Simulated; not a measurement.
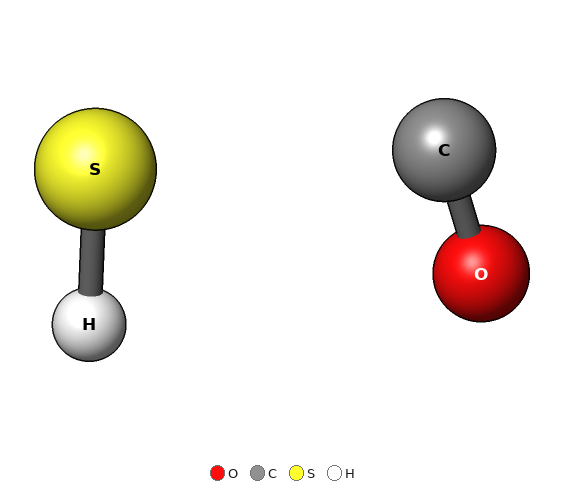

Charge −1, singlet. The geometry was computed by an optimisation with PBE0-D4/def2-TZVPD. No frequency run is at hand to confirm it as a minimum. Properties computed with RKS PBE0-D4/def2-TZVPPD.

What does the calculation give?

The species is CHOS(-).
- HOMO energy (Kohn–Sham orbital): −0.46 eV

Timing: the PBE0-D4/def2-TZVPPD run behind this (4 atoms in its input) took 1.6 s (wall time) on 2 threads of Arm Neoverse V1. The host was shared, and the program was a development build.
